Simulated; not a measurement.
## Electronic structure of C$_{7}$H$_{8}$OSi in real space

The calculation's input:

```
basis:
  gaussian:
    orbitals: def2-SVPD
crystal:
  periodic: [false, false, false]
  atoms:
    - {symbol: C, position_ang: [-0.746321, -1.785782, 0.000000]}
    - {symbol: C, position_ang: [-1.507952, -0.673504, -0.000000]}
    - {symbol: C, position_ang: [-0.960756, 0.761795, 0.000000]}
    - {symbol: C, position_ang: [-0.168506, 0.981403, 1.288560]}
    - {symbol: C, position_ang: [1.077972, 0.505841, 1.463518]}
    - {symbol: C, position_ang: [1.077972, 0.505841, -1.463518]}
    - {symbol: C, position_ang: [-0.168506, 0.981403, -1.288560]}
    - {symbol: O, position_ang: [0.602858, -1.856690, 0.000000]}
    - {symbol: Si, position_ang: [1.639184, -0.493319, 0.000000]}
    - {symbol: H, position_ang: [-1.214383, -2.776195, -0.000000]}
    - {symbol: H, position_ang: [-2.590933, -0.812500, -0.000000]}
    - {symbol: H, position_ang: [-1.820132, 1.445315, 0.000000]}
    - {symbol: H, position_ang: [-0.706221, 1.491629, 2.097962]}
    - {symbol: H, position_ang: [1.588524, 0.635908, 2.422153]}
    - {symbol: H, position_ang: [3.014869, -1.038704, -0.000000]}
    - {symbol: H, position_ang: [1.588524, 0.635908, -2.422153]}
    - {symbol: H, position_ang: [-0.706221, 1.491629, -2.097962]}
hamiltonian:
  xc: {name: PBE0}
output: {forces: true, orbitals: {seedname: orbitals}}
```

Launched as:

```sh
dft run input.yaml --threads 2 --pin off --max-ram 5220MiB --events-out events.jsonl --progress --plain --runs-dir runs
```

Geometry: B3LYP-D3(BJ)/def2-SVP.

All numbers below come from isolated molecule in a Gaussian basis; Kohn-Sham density functional theory, functional PBE0.

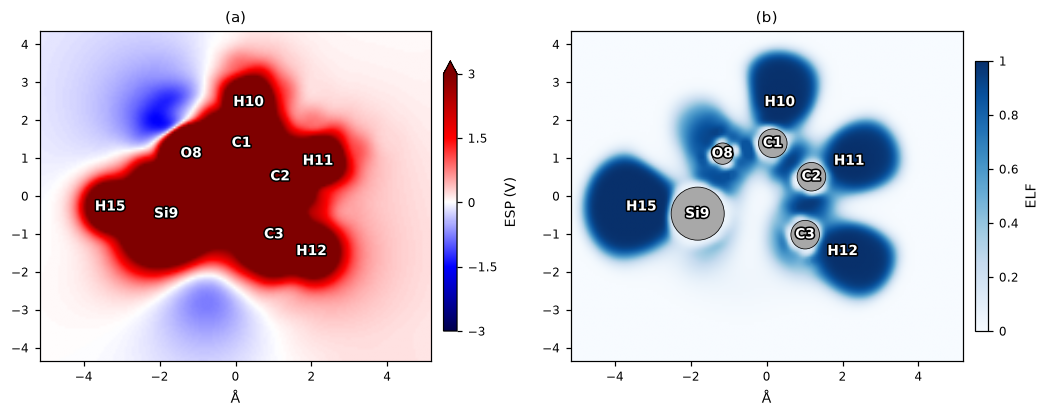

Figure 1. (a) molecular electrostatic potential; (b) ELF on the plane of atoms C3, C2 and H11. Grey discs cover the atomic cores in the ELF map.

Question: Read the bonding off the picture.

Answer:
- The plane passes through C, O, Si and H nuclei.
- C–C (1.35 Å): the ELF peaks at about 0.95 between the atoms; localised, covalent bonding.
- C–O (1.35 Å): the ELF peaks at about 0.85 between the atoms, as expected for a polar covalent bond.
- Si–O (1.71 Å): the ELF peaks at about 0.90 between the atoms; a shared but strongly polarised pair.
- C–H (1.09 Å): the ELF climbs to about 1 towards the hydrogen, as it does in any bond to H: an ordinary covalent bond to hydrogen.
- C–C (1.54 Å): the ELF peaks at about 0.95 between the atoms, as expected for a covalent bond.
- The ELF also peaks beside O8, away from the bonds: lone-pair regions.
- In this plane, outside the dense part of the molecule, the potential is most negative (−1.5 V) near O8.

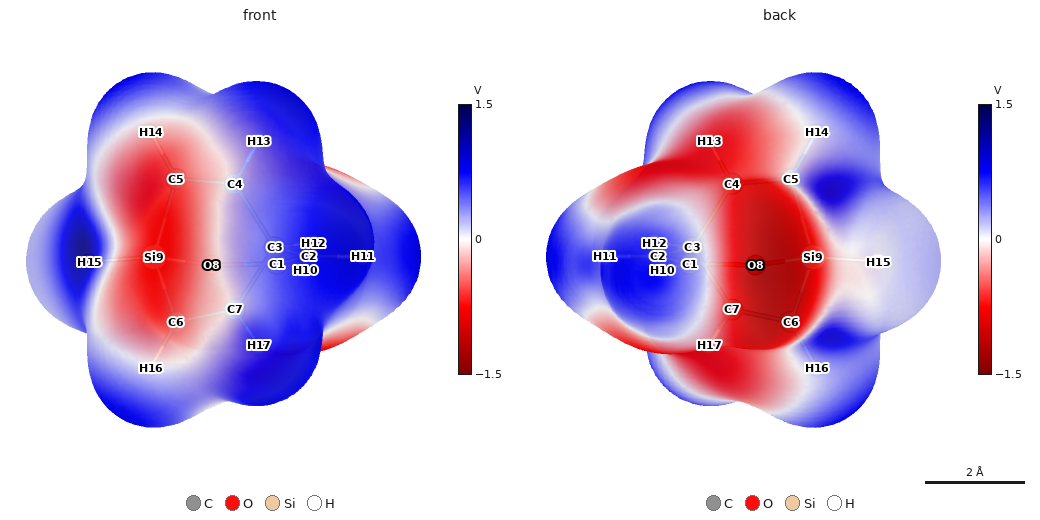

Figure 2. The electrostatic potential painted on the density surface at 0.002 e/bohr³, seen from the front and from behind; the colour scale runs from red (negative) to blue (positive).

Question: Which sites attract a positive test charge, and which a negative one?

Answer: A positive charge is drawn to the negative regions and a negative charge to the positive ones. The most negative region (about −1.2 V) lies over O8, the most positive (about +1.1 V) over Si9. O8 is a likely acceptor of a hydrogen bond.

Question: What dipole moment does the calculation give?

Answer: Its dipole moment is 1.42 D.

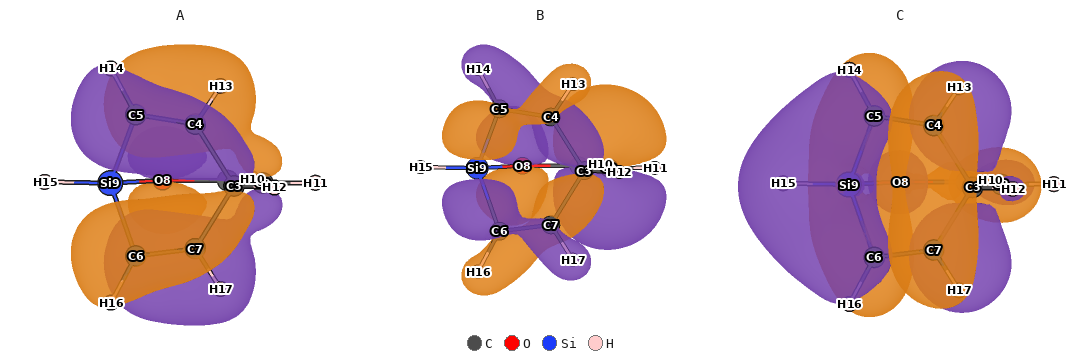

Figure 3. Three frontier orbitals at ±0.06 Å⁻³ᐟ² (orange and purple are the two phases), in no order.

Question: Which picture is the HOMO−1, the HOMO and the LUMO?

Answer: A is the HOMO−1 (−7.58 eV). By Hirshfeld shares it lies mainly on C4 (about 20 %), C7 (about 20 %), C5 (about 20 %) and C6 (about 20 %). B is the HOMO (−6.35 eV). By Hirshfeld shares it lies mainly on C2 (about 30 %), C1 (about 20 %) and O8 (about 15 %). C is the LUMO (−1.08 eV). It lies mainly on Si9 (about 20 %), C4 (about 15 %), C7 (about 15 %), C5 (about 10 %) and C6 (about 10 %).

Question: What is the HOMO–LUMO gap?

Answer: 5.27 eV between the orbital energies.

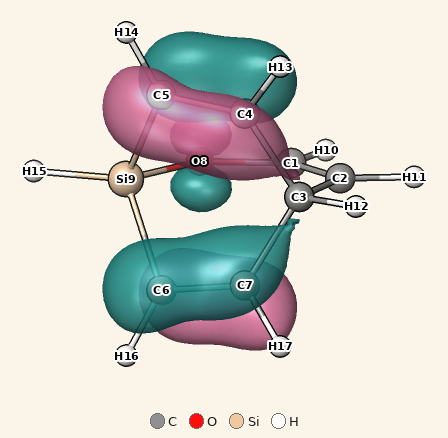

Figure 4. The HOMO−1 at ±0.15 Å⁻³ᐟ² (teal and pink are the two phases), seen at a tilt.

Question: Describe this orbital and give its energy.

Answer: Its weight (Hirshfeld) is mainly on C4 (about 20 %), C7 (about 20 %), C5 (about 20 %) and C6 (about 20 %). Its energy is −7.58 eV.

The run behind this (17 atoms in its input) needed 20 s on 2 threads of Intel Xeon Platinum 8259CL (Skylake/Cascade Lake). The host was shared with other jobs. The program was a development build.
